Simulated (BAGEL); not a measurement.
# C3H4BN (SMILES C#C[BH2-][N+]#C): HF/6-31G(d) (density fitting with qzvpp-jkfit, spherical functions)

Aim: the energy change on altering one bond length of C3H4BN at HF/6-31G* (density fitting with qzvpp-jkfit, spherical functions), from 2 runs. 

The results are computed with BAGEL 1.2.2.

## (1) The structure to begin with

C3H4BN has 9 atoms, charge 0, and is taken as a singlet. SMILES: `C#C[BH2-][N+]#C`. The shape comes from GFN2-xTB, which is rough for such elements, and wasn't checked as a minimum.

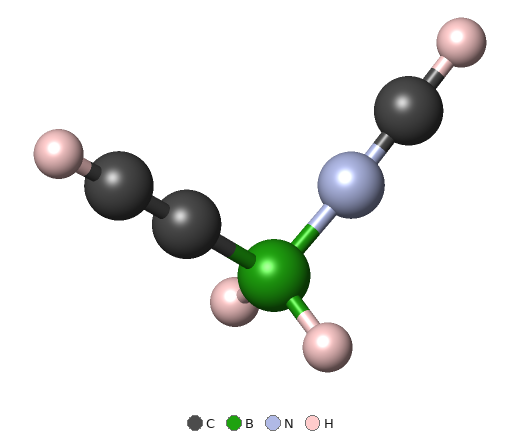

The structure, seen from a chosen angle (carbon dark grey, boron green, nitrogen light blue, hydrogen pink).

## (2) The energy at HF/6-31G(d) (density fitting with qzvpp-jkfit, spherical functions)

The input, job.json:

```json
{ "bagel" : [

{
  "title" : "molecule",
  "basis" : "6-31gs.json",
  "df_basis" : "qzvpp-jkfit",
  "angstrom" : true,
  "geometry" : [
    { "atom" : "C", "xyz" : [       1.555320,       1.017430,      -1.319610 ] },
    { "atom" : "C", "xyz" : [       0.968020,       0.186110,      -0.684250 ] },
    { "atom" : "B", "xyz" : [       0.216110,      -0.905720,       0.135550 ] },
    { "atom" : "N", "xyz" : [      -0.951460,      -0.224000,       0.682750 ] },
    { "atom" : "C", "xyz" : [      -1.846670,       0.368720,       1.086800 ] },
    { "atom" : "H", "xyz" : [       2.087220,       1.729830,      -1.882470 ] },
    { "atom" : "H", "xyz" : [       0.843520,      -1.294840,       1.072310 ] },
    { "atom" : "H", "xyz" : [      -0.203110,      -1.789210,      -0.547340 ] },
    { "atom" : "H", "xyz" : [      -2.668950,       0.911670,       1.456250 ] }
  ]
},

{
  "title" : "hf"
},

{
  "title" : "print",
  "file" : "orbitals.molden",
  "orbitals" : true
}

]}
```

The basis set 6-31G* is read from a file made from the Basis Set Exchange's data (not shown).

Started as:

```bash
BAGEL_NUM_THREADS=1 BAGEL job.json > job.out
```

The log of the run:

```text
* using 1 threads per process

  ===============================================================
  ===============================================================

  *** Geometry ***

  { "atom" : "C", "xyz" : [      2.939129,      1.922664,     -2.493701 ] },
  { "atom" : "C", "xyz" : [      1.829293,      0.351697,     -1.293045 ] },
  { "atom" : "B", "xyz" : [      0.408389,     -1.711563,      0.256152 ] },
  { "atom" : "N", "xyz" : [     -1.797999,     -0.423299,      1.290211 ] },
  { "atom" : "C", "xyz" : [     -3.489701,      0.696780,      2.053754 ] },
  { "atom" : "H", "xyz" : [      3.944274,      3.268905,     -3.557353 ] },
  { "atom" : "H", "xyz" : [      1.594022,     -2.446893,      2.026372 ] },
  { "atom" : "H", "xyz" : [     -0.383822,     -3.381117,     -1.034323 ] },
  { "atom" : "H", "xyz" : [     -5.043585,      1.722807,      2.751914 ] },

  Number of auxiliary basis functions:      449

  Since a DF basis is specified, we compute 2- and 3-index integrals:
    o Being stored without compression. Storage requirement is 0.022 GB

  Number of basis functions:       78
  Number of electrons      :       34

    * METHOD: MOLECULE                             0.19

  *** RHF ***

  === Nuclear Repulsion ===
   124.7514606009

      * DIIS with orbital gradients will be used.

  === RHF iteration (6-31gs.json) ===
      0       -194.73664143          0.02276154           0.05
      1       -194.83736602          0.01869553           0.05
      2       -194.94915990          0.00313005           0.05
      3       -194.95305530          0.00078525           0.05
      4       -194.95334027          0.00020160           0.05
      5       -194.95335757          0.00007508           0.05
      6       -194.95336051          0.00002233           0.05
      7       -194.95336093          0.00000583           0.05
      8       -194.95336097          0.00000365           0.05
      9       -194.95336098          0.00000223           0.05
     10       -194.95336099          0.00000081           0.05
     11       -194.95336099          0.00000033           0.05
     12       -194.95336099          0.00000013           0.05
     13       -194.95336099          0.00000004           0.05
     14       -194.95336099          0.00000002           0.05
     15       -194.95336099          0.00000001           0.05
     16       -194.95336099          0.00000001           0.05
    * SCF iteration converged.

    * Permanent dipole moment:
           (    2.268045,    -1.134350,    -1.126942) a.u.

    * METHOD: HF                                   0.94

    * METHOD: PRINT                                0.01

  ===============================================================
```

It took 1.3 s on 1 thread of Arm Neoverse V2, shared host; peak memory 0.1 GiB.

## (3) The distorted shape at the same level

The input, hf.json:

```json
{ "bagel" : [

{
  "title" : "molecule",
  "basis" : "6-31gs.json",
  "df_basis" : "qzvpp-jkfit",
  "angstrom" : true,
  "geometry" : [
    { "atom" : "C", "xyz" : [    2.457597,    2.327604,   -2.303354 ] },
    { "atom" : "C", "xyz" : [    1.870297,    1.496284,   -1.667994 ] },
    { "atom" : "B", "xyz" : [    0.216110,   -0.905720,    0.135550 ] },
    { "atom" : "N", "xyz" : [   -0.951460,   -0.224000,    0.682750 ] },
    { "atom" : "C", "xyz" : [   -1.846670,    0.368720,    1.086800 ] },
    { "atom" : "H", "xyz" : [    2.989497,    3.040004,   -2.866214 ] },
    { "atom" : "H", "xyz" : [    0.843520,   -1.294840,    1.072310 ] },
    { "atom" : "H", "xyz" : [   -0.203110,   -1.789210,   -0.547340 ] },
    { "atom" : "H", "xyz" : [   -2.668950,    0.911670,    1.456250 ] }
  ]
},
{
  "title" : "hf"
},
{
  "title" : "print",
  "file" : "orbitals.molden",
  "orbitals" : true
}

]}
```

The basis set 6-31G* is read from a file made from the Basis Set Exchange's data (not shown).

Started as:

```bash
BAGEL_NUM_THREADS=1 BAGEL hf.json > hf.out
```

The log of the run:

```text
* using 1 threads per process

  ===============================================================
  ===============================================================

  *** Geometry ***

  { "atom" : "C", "xyz" : [      4.644185,      4.398534,     -4.352708 ] },
  { "atom" : "C", "xyz" : [      3.534349,      2.827567,     -3.152052 ] },
  { "atom" : "B", "xyz" : [      0.408389,     -1.711563,      0.256152 ] },
  { "atom" : "N", "xyz" : [     -1.797999,     -0.423299,      1.290211 ] },
  { "atom" : "C", "xyz" : [     -3.489701,      0.696780,      2.053754 ] },
  { "atom" : "H", "xyz" : [      5.649331,      5.744775,     -5.416359 ] },
  { "atom" : "H", "xyz" : [      1.594022,     -2.446893,      2.026372 ] },
  { "atom" : "H", "xyz" : [     -0.383822,     -3.381117,     -1.034323 ] },
  { "atom" : "H", "xyz" : [     -5.043585,      1.722807,      2.751914 ] },

  Number of auxiliary basis functions:      449

  Since a DF basis is specified, we compute 2- and 3-index integrals:
    o Being stored without compression. Storage requirement is 0.022 GB

  Number of basis functions:       78
  Number of electrons      :       34

    * METHOD: MOLECULE                             0.18

  *** RHF ***

  === Nuclear Repulsion ===
   105.0501055022

      * DIIS with orbital gradients will be used.

  === RHF iteration (6-31gs.json) ===
      0       -194.50249186          0.02208060           0.05
      1       -194.66284810          0.01563762           0.05
      2       -194.74737276          0.00318739           0.05
      3       -194.75217638          0.00114092           0.05
      4       -194.75291490          0.00020521           0.05
      5       -194.75296744          0.00004936           0.05
      6       -194.75297032          0.00002760           0.05
      7       -194.75297087          0.00000988           0.05
      8       -194.75297100          0.00000399           0.05
      9       -194.75297102          0.00000168           0.05
     10       -194.75297103          0.00000099           0.05
     11       -194.75297103          0.00000050           0.05
     12       -194.75297103          0.00000022           0.05
     13       -194.75297103          0.00000014           0.05
     14       -194.75297103          0.00000005           0.05
     15       -194.75297103          0.00000003           0.05
     16       -194.75297103          0.00000001           0.05
     17       -194.75297103          0.00000001           0.05
    * SCF iteration converged.

    * Permanent dipole moment:
           (    4.617256,     1.377328,    -3.415215) a.u.

    * METHOD: HF                                   0.97

    * METHOD: PRINT                                0.01

  ===============================================================
```

Wall time 1.3 s (1 thread of Arm Neoverse V2, shared host); peak memory 0.1 GiB.

## (4) Results

Level: HF/6-31G* (density fitting with qzvpp-jkfit, spherical functions).

| quantity | value |
| --- | --- |
| first shape: total energy | -194.95336 Eh |
| first shape: dipole moment | 7.05 D |
| first shape: HOMO energy | -9.14 eV |
| first shape: LUMO energy | 3.11 eV |
| first shape: HOMO–LUMO gap | 12.25 eV |
| distorted shape: total energy | -194.75297 Eh |
| distorted shape: dipole moment | 15.01 D |
| distorted shape: HOMO energy | -7.08 eV |
| distorted shape: LUMO energy | -0.56 eV |
| distorted shape: HOMO–LUMO gap | 6.51 eV |
| energy change with the C2–B3 bond stretched from 1.559 to 3.429 Å | 5.453 eV |

What this shows: One bond (distorted shape) is far stretched, which a spin-restricted single reference describes badly; a broken-symmetry solution may lie lower. With the C2–B3 bond stretched from 1.559 to 3.429 Å the energy rises by 5.45 eV (126 kcal/mol). The first shape isn't relaxed at this level, so the change isn't measured from a minimum. A restricted reference can't describe the breaking bond well at this length.
